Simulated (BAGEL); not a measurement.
# [CH3BF3]− (SMILES F[BH2-]C(F)F): B3LYP/cc-pVDZ (density fitting with qzvpp-jkfit)

What is the energy change on altering one bond length of [CH3BF3]− at B3LYP/cc-pVDZ (density fitting with qzvpp-jkfit)? 

The calculation is run with BAGEL 1.2.2.

2 further runs of the same task are left out: 1 that didn't finish, 1 set aside as unsound or not needed.

## 1. The system as given

The species is [CH3BF3]− (8 atoms), meant as a singlet with charge -1. SMILES: `F[BH2-]C(F)F`. Geometry: relaxed at GFN2-xTB. This is one conformer, not always the lowest.

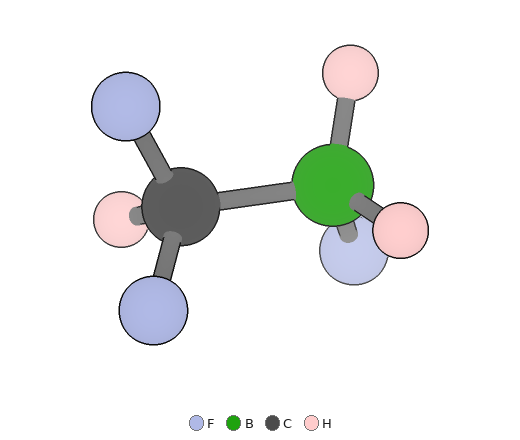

Viewed from a chosen angle; fluorine light blue, boron green, carbon dark grey, hydrogen pink.

## 2. A single-point energy at B3LYP/cc-pVDZ (density fitting with qzvpp-jkfit)

dft.json reads:

```json
{ "bagel": [

{
  "title": "molecule",
  "basis": "cc-pvdz.json",
  "df_basis": "qzvpp-jkfit",
  "angstrom": true,
  "geometry": [
    { "atom": "F", "xyz": [      -1.633040,       0.706210,      -0.580040 ] },
    { "atom": "B", "xyz": [      -0.248210,       0.816850,      -0.195400 ] },
    { "atom": "C", "xyz": [       0.241110,      -0.716820,       0.191930 ] },
    { "atom": "F", "xyz": [       0.814980,      -1.447410,      -0.839610 ] },
    { "atom": "F", "xyz": [       1.210940,      -0.771220,       1.183550 ] },
    { "atom": "H", "xyz": [      -0.181630,       1.499560,       0.800740 ] },
    { "atom": "H", "xyz": [       0.382650,       1.258210,      -1.122300 ] },
    { "atom": "H", "xyz": [      -0.586800,      -1.345380,       0.561130 ] }
  ]
},

{ "title": "ks", "xc_func": "b3lyp", "charge": -1 },

{ "title": "print", "file": "orbitals.molden", "orbitals": true }

]}
```

The basis set cc-pVDZ is read from a file made from the Basis Set Exchange's data (not shown).

Command:

```bash
$ BAGEL_NUM_THREADS=1 BAGEL dft.json > dft.out
```

Standard output:

```text
* using 1 threads per process

  ===============================================================
  ===============================================================

  *** Geometry ***

  { "atom" : "F", "xyz" : [     -3.085998,      1.334543,     -1.096117 ] },
  { "atom" : "B", "xyz" : [     -0.469049,      1.543623,     -0.369252 ] },
  { "atom" : "C", "xyz" : [      0.455632,     -1.354593,      0.362695 ] },
  { "atom" : "F", "xyz" : [      1.540089,     -2.735208,     -1.586633 ] },
  { "atom" : "F", "xyz" : [      2.288345,     -1.457395,      2.236585 ] },
  { "atom" : "H", "xyz" : [     -0.343231,      2.833758,      1.513179 ] },
  { "atom" : "H", "xyz" : [      0.723104,      2.377672,     -2.120840 ] },
  { "atom" : "H", "xyz" : [     -1.108891,     -2.542400,      1.060382 ] },

  Number of auxiliary basis functions:      435

  Since a DF basis is specified, we compute 2- and 3-index integrals:
    o Being stored without compression. Storage requirement is 0.025 GB

  Number of basis functions:       85
  Number of electrons      :       41

    * METHOD: MOLECULE                             0.19

  *** Kohn-Sham DFT ***

    * Removing 14795 points whose weight is below 1.00e-10
    * Grid points: 104453

  === Nuclear Repulsion ===
   171.0395920757

       - DIIS with orbital gradients will be used.

  === KS iteration (b3lyp / cc-pvdz.json) ===
      0       -331.10767521          0.10541984           0.32
      1       -271.57584482          0.18425593           0.31
      2       -247.48667815          0.21857666           0.31
      3       -350.25922997          0.07901733           0.31
      4       -346.74107837          0.12100843           0.31
      5       -364.18589128          0.01863960           0.31
      6       -364.22950964          0.01505603           0.31
      7       -364.35912393          0.00545454           0.31
      8       -364.37955681          0.00128459           0.31
      9       -364.38016844          0.00079249           0.31
     10       -364.38060318          0.00029842           0.31
     11       -364.38064728          0.00011743           0.31
     12       -364.38065826          0.00001603           0.31
     13       -364.38065845          0.00000425           0.31
     14       -364.38065846          0.00000156           0.31
     15       -364.38065846          0.00000034           0.31
     16       -364.38065846          0.00000016           0.31
     17       -364.38065846          0.00000006           0.31
     18       -364.38065846          0.00000001           0.31
     19       -364.38065846          0.00000000           0.31
    * SCF iteration converged.

    * Permanent dipole moment:
           (   -0.290403,     1.280534,    -0.301670) a.u.

    * METHOD: KS                                   6.79

    * METHOD: PRINT                                0.02

  ===============================================================
```

Wall time 7.2 s (1 thread of Arm Neoverse V1, shared host); peak memory 0.42 GiB.

## 3. The distorted shape, same level

dft.json reads:

```json
{ "bagel": [

{
  "title": "molecule",
  "basis": "cc-pvdz.json",
  "df_basis": "qzvpp-jkfit",
  "angstrom": "true",
  "geometry": [
    { "atom": "F", "xyz": [      -2.137714,       0.353132,       0.161460 ] },
    { "atom": "B", "xyz": [      -0.752884,       0.463772,       0.546100 ] },
    { "atom": "C", "xyz": [      -0.263564,      -1.069898,       0.933430 ] },
    { "atom": "F", "xyz": [       0.310306,      -1.800488,      -0.098110 ] },
    { "atom": "F", "xyz": [       0.706266,      -1.124298,       1.925050 ] },
    { "atom": "H", "xyz": [      -0.686304,       1.146482,       1.542240 ] },
    { "atom": "H", "xyz": [       0.382650,       1.258210,      -1.122300 ] },
    { "atom": "H", "xyz": [      -1.091474,      -1.698458,       1.302630 ] }
  ]
},

{ "title": "ks", "xc_func": "b3lyp", "charge": -1 },

{ "title": "print", "file": "orbitals.molden", "orbitals": "true" }

]}
```

The basis set cc-pVDZ is read from a file made from the Basis Set Exchange's data (not shown).

Command:

```bash
$ BAGEL_NUM_THREADS=1 BAGEL dft.json > dft.out
```

Standard output:

```text
* using 1 threads per process

  ===============================================================
  ===============================================================

  *** Geometry ***

  { "atom" : "F", "xyz" : [     -4.039694,      0.667323,      0.305115 ] },
  { "atom" : "B", "xyz" : [     -1.422745,      0.876402,      1.031979 ] },
  { "atom" : "C", "xyz" : [     -0.498064,     -2.021814,      1.763927 ] },
  { "atom" : "F", "xyz" : [      0.586393,     -3.402429,     -0.185401 ] },
  { "atom" : "F", "xyz" : [      1.334649,     -2.124615,      3.637817 ] },
  { "atom" : "H", "xyz" : [     -1.296927,      2.166537,      2.914411 ] },
  { "atom" : "H", "xyz" : [      0.723104,      2.377672,     -2.120840 ] },
  { "atom" : "H", "xyz" : [     -2.062587,     -3.209620,      2.461614 ] },

  Number of auxiliary basis functions:      435

  Since a DF basis is specified, we compute 2- and 3-index integrals:
    o Being stored without compression. Storage requirement is 0.025 GB

  Number of basis functions:       85
  Number of electrons      :       41

    * METHOD: MOLECULE                             0.19

  *** Kohn-Sham DFT ***

    * Removing 13945 points whose weight is below 1.00e-10
    * Grid points: 105303

  === Nuclear Repulsion ===
   168.4917247754

       - DIIS with orbital gradients will be used.

  === KS iteration (b3lyp / cc-pvdz.json) ===
      0       -331.44238545          0.10467011           0.33
      1       -273.60556631          0.17807837           0.32
      2       -281.76414618          0.19898494           0.31
      3       -350.63864272          0.07715996           0.31
      4       -346.79107865          0.11963790           0.32
      5       -364.14974829          0.01556103           0.31
      6       -364.16207113          0.01372952           0.31
      7       -364.28429820          0.00516500           0.32
      8       -364.30327428          0.00135054           0.31
      9       -364.30310741          0.00122667           0.31
     10       -364.30451669          0.00011253           0.32
     11       -364.30452255          0.00006041           0.32
     12       -364.30452538          0.00001375           0.32
     13       -364.30452549          0.00000876           0.31
     14       -364.30452554          0.00000408           0.32
     15       -364.30452555          0.00000167           0.32
     16       -364.30452555          0.00000045           0.31
     17       -364.30452555          0.00000021           0.32
     18       -364.30452555          0.00000008           0.32
     19       -364.30452555          0.00000006           0.32
     20       -364.30452555          0.00000002           0.32
     21       -364.30452555          0.00000001           0.32
     22       -364.30452555          0.00000001           0.32
    * SCF iteration converged.

    * Permanent dipole moment:
           (    0.411870,     1.863866,    -1.324444) a.u.

    * METHOD: KS                                   7.85

    * METHOD: PRINT                                0.02

  ===============================================================
```

Wall time 8.4 s (1 thread of Arm Neoverse V1, shared host); peak memory 0.42 GiB.

## 4. Summary of results

Level: B3LYP/cc-pVDZ (density fitting with qzvpp-jkfit).

```
                                                              quantity          value
                                             first shape: total energy  -364.38066 Eh
                                              first shape: HOMO energy       -1.49 eV
                                              first shape: LUMO energy        7.35 eV
    first shape: HOMO–LUMO gap (to an unbound level, set by the basis)        8.85 eV
                                         distorted shape: total energy  -364.30453 Eh
                                          distorted shape: HOMO energy       -0.59 eV
                                          distorted shape: LUMO energy        5.11 eV
distorted shape: HOMO–LUMO gap (to an unbound level, set by the basis)        5.70 eV
     energy change with the B2–H7 bond stretched from 1.205 to 2.169 Å       2.072 eV
```

**Reading.** With the B2–H7 bond stretched from 1.205 to 2.169 Å the energy rises by 2.07 eV (200 kJ/mol). The first shape isn't relaxed at this level, so the change isn't measured from a minimum.
